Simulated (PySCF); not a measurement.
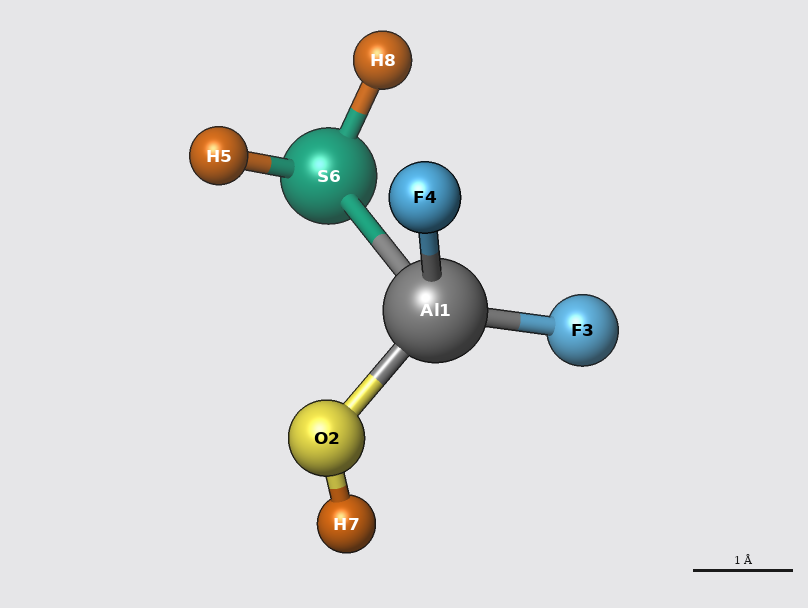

Numbered structure. The geometry was computed by an optimisation with PBE0-D4/def2-TZVP. No frequency run is at hand to confirm it as a minimum.

Which atoms are bonded, and how long are the bonds?

```json
{"bond": "Al1–O2", "length (Å)": "1.696"}
{"bond": "Al1–F3", "length (Å)": "1.655"}
{"bond": "Al1–F4", "length (Å)": "1.655"}
{"bond": "Al1–S6", "length (Å)": "2.482"}
{"bond": "O2–H7", "length (Å)": "0.955"}
{"bond": "H5–S6", "length (Å)": "1.345"}
{"bond": "S6–H8", "length (Å)": "1.345"}
```

Timing: the PBE0-D4/def2-TZVP run behind this (8 atoms in its input) took 16 min on 4 threads of AMD EPYC. The host was shared, so the time is rough.
